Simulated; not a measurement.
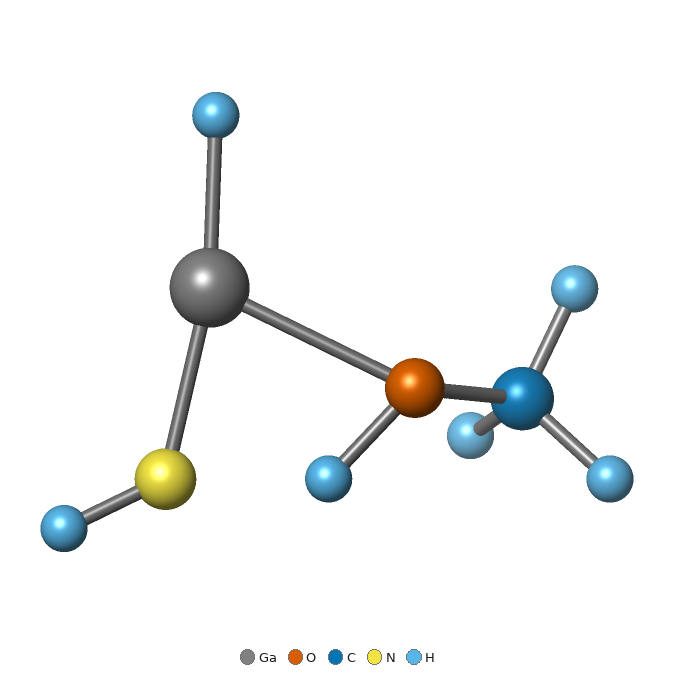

The computed structure is the end point of a PBE0-D4/def2-TZVP saddle-point search. Properties computed with RHF-CCSD(T), frozen core/def2-TZVPP.

> Give the T1 diagnostic at this level.

0.017.

Run time: the CCSD(T)/def2-TZVPP run behind this (10 atoms in its input) took 69 s of wall time on 4 threads (processor not recorded). The program was a development build.
